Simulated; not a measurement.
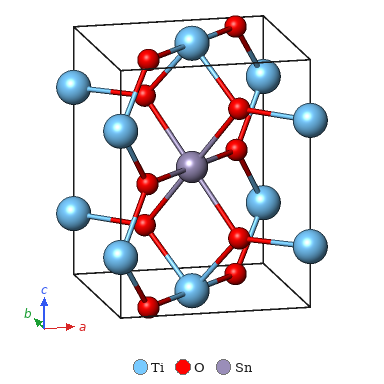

System: Ti₃SnO₈, space group Cmmm (No. 65) (cell built by us, not taken from a database). The picture shows the cell.

Starting cell:
```yaml
crystal:
  lattice:
    - [3.28018, -3.27964, 0.00000]
    - [3.28018, 3.27964, 0.00000]
    - [0.00000, 0.00000, 6.03914]
  atoms:
    - { symbol: Ti, position: [0.50000, 0.50000, 0.00000] }
    - { symbol: Ti, position: [0.00000, 0.00000, 0.75499] }
    - { symbol: O, position: [0.19462, 0.19462, 0.00000] }
    - { symbol: O, position: [0.80538, 0.80538, 0.00000] }
    - { symbol: O, position: [0.69980, 0.30020, 0.76167] }
    - { symbol: O, position: [0.30020, 0.69980, 0.76167] }
    - { symbol: Sn, position: [0.50000, 0.50000, 0.50000] }
    - { symbol: Ti, position: [0.00000, 0.00000, 0.24501] }
    - { symbol: O, position: [0.18797, 0.18797, 0.50000] }
    - { symbol: O, position: [0.81203, 0.81203, 0.50000] }
    - { symbol: O, position: [0.69980, 0.30020, 0.23833] }
    - { symbol: O, position: [0.30020, 0.69980, 0.23833] }
```

How it was computed, with an electronic-structure code: Born effective charges by linear response at the zone centre, in units of the proton charge, Cartesian axes of the given cell; DFT, r2SCAN, plane waves, PAW. Level: r2SCAN, no spin polarisation.

periodic directions 3; potentials PAW; wave cutoff 500 eV; k mesh 4×4×4.

What does the calculation give for the mean Born effective charge of each atom? The cases: Ti 1; Ti 2; O 1; O 2; O 3; O 4; Sn; Ti 3; O 5; O 6; O 7; O 8.

The largest in size is that of Ti 1, 6.59 e, and the charges add up to 0.00 e. O 3, O 4, O 7 and O 8 are equally anisotropic; for O 3: its diagonal components run from −4.69 to −1.34 e.

| atom | mean Born effective charge (e) | Born charge xx (e) | Born charge zz (e) |
| --- | --- | --- | --- |
| Ti 1 | 6.59 | 6.993 | 6.178 |
| Ti 2 | 6.29 | 4.555 | 7.456 |
| O 1 | −3.14 | −4.662 | −3.404 |
| O 2 | −3.14 | −4.662 | −3.404 |
| O 3 | −2.97 | −1.344 | −2.880 |
| O 4 | −2.97 | −1.344 | −2.880 |
| Sn | 4.78 | 5.150 | 5.253 |
| Ti 3 | 6.29 | 4.555 | 7.456 |
| O 5 | −2.89 | −3.277 | −4.009 |
| O 6 | −2.89 | −3.277 | −4.009 |
| O 7 | −2.97 | −1.344 | −2.880 |
| O 8 | −2.97 | −1.344 | −2.880 |

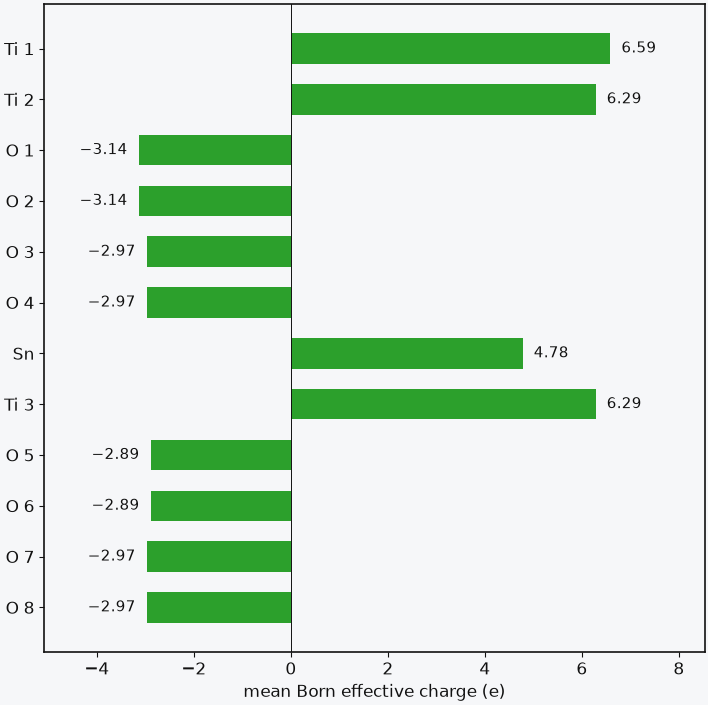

Caveats: empty bands loosely converged; reference bands not vouched for.

Cost: the run behind this (12 atoms in its input) needed 80 s of wall time on one NVIDIA H100 GPU, with 2 threads of AMD EPYC 7R13 (Zen 3). The host was shared with other jobs. The program was a development build.
